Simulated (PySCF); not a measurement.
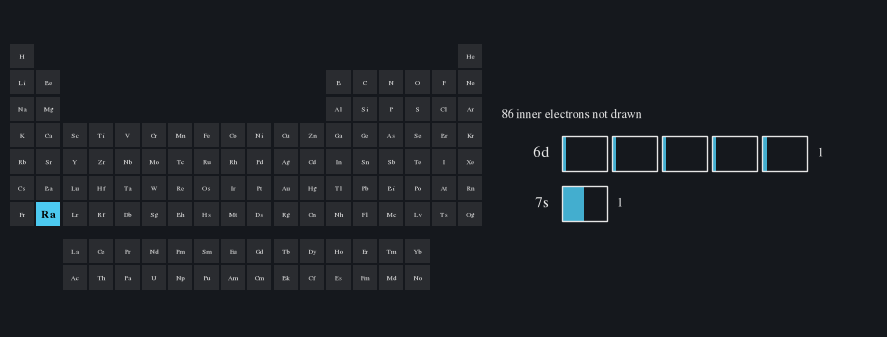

Figure 1. Left, the place of radium in the periodic table; right, the outer shells of the nominal configuration: a box for each of the 2l + 1 orbitals, shaded by the share of the shell that is filled, with the electron count at the right.

Atomic calculation, with input and output: Ra

- system: Ra, configuration 1s2 2s2 2p6 3s2 3p6 3d10 4s2 4p6 4d10 4f14 5s2 5p6 5d10 6s2 6p6 6d1 7s1, multiplicity 1.
- method: unrestricted wB97X, jorge-DZP-DKH, spin-free X2C-1e, Gaussian nucleus (PySCF)

Results in brief:

- outcome: converged
- total energy: −24963.1833 hartree
- ⟨S²⟩: 1.001
- ⟨L²⟩: 6.01
- SCF iterations: 7
- hardware: 1 CPU thread, shared host
- CPU time: 5.3 s (integrals apart)

Notes:

This is not the ground configuration of the species. ⟨S²⟩ is 1.00 where a pure state of this multiplicity has 0.00, so the determinant is spin-contaminated.

The input:
```python
from pyscf import gto, scf, dft, mp, cc
import basis_set_exchange as bse
mol = gto.M(atom="Ra 0 0 0", charge=0, spin=0, symmetry="D2h",
            basis=gto.basis.parse(bse.get_basis("jorge-DZP-DKH", elements=["Ra"], fmt="nwchem")),
            nucmod="G")
mf = dft.UKS(mol, xc="WB97X").sfx2c1e()
mf.irrep_nelec = {'Ag': (12, 13), 'B1g': (4, 3), 'B2g': (3, 3), 'B3g': (3, 3), 'Au': (1, 1), 'B1u': (7, 7), 'B2u': (7, 7), 'B3u': (7, 7)}
mf.kernel()
```

The script is an equivalent of what the driver set up; the driver started from orbitals of its own, so the log can be shorter than this script's would be, and it computed the properties (radii, ⟨L²⟩, response) afterwards. It held the occupations shell by shell, which the script's counts by irreducible representation don't always enforce.

Log (extracts):
```
damping factor = 0
level_shift factor = 0
DIIS = <class 'pyscf.scf.diis.CDIIS'>
diis_start_cycle = 1
diis_space = 10
diis_damp = 0
SCF conv_tol = 1e-09
SCF conv_tol_grad = None
number electrons alpha = 44  beta = 44
XC functionals = WB97X
    J.-D. Chai and M. Head-Gordon.,  J. Chem. Phys. 128, 084106 (2008)
cycle= 1 E= -24963.1830997693  delta_E= -0.00534  |g|= 0.0263  |ddm|= 0.905
cycle= 2 E= -24963.1832831921  delta_E= -0.000183  |g|= 0.00295  |ddm|= 0.147
cycle= 3 E= -24963.1833047478  delta_E= -2.16e-05  |g|= 0.00109  |ddm|= 0.0525
cycle= 4 E= -24963.1833095169  delta_E= -4.77e-06  |g|= 0.000378  |ddm|= 0.0161
cycle= 5 E= -24963.1833102915  delta_E= -7.75e-07  |g|= 0.000108  |ddm|= 0.00518
cycle= 6 E= -24963.183310357  delta_E= -6.56e-08  |g|= 3.46e-06  |ddm|= 0.00159
cycle= 7 E= -24963.1833103571  delta_E= -5.46e-11  |g|= 2.1e-07  |ddm|= 4.98e-05
converged SCF energy = -24963.1833103571  <S^2> = 1.0005483  2S+1 = 2.2365584
```

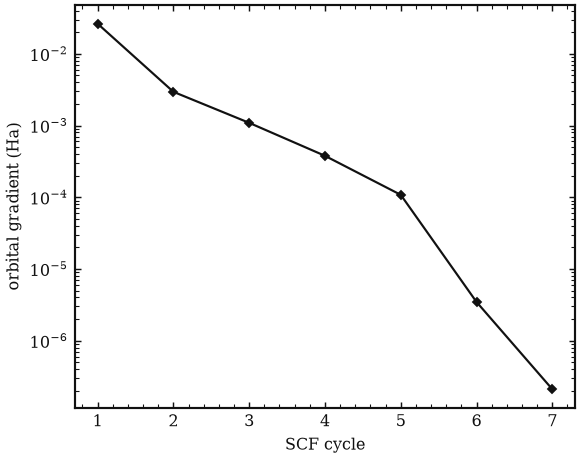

Figure 2. Convergence: orbital gradient against the SCF cycle. The residual falls at every step. It goes from 0.026 to 2.1×10⁻⁷ in 7 steps.

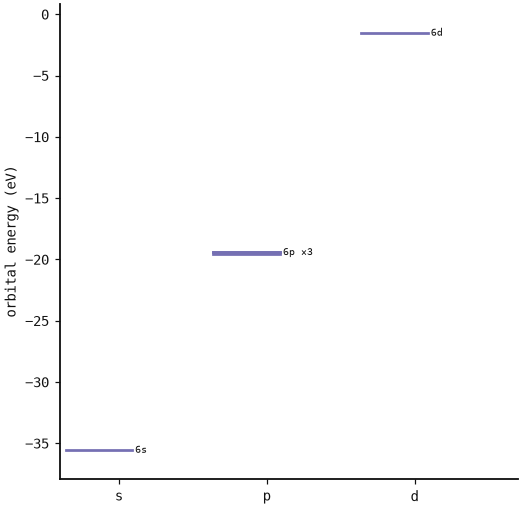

Figure 3. Orbital energies of the mean field, from the top down to −35.6 eV, by angular momentum; ×n counts the orbitals under one label. The highest filled orbital is 6d at −1.52 eV, the lowest empty one s at 2.30 eV.
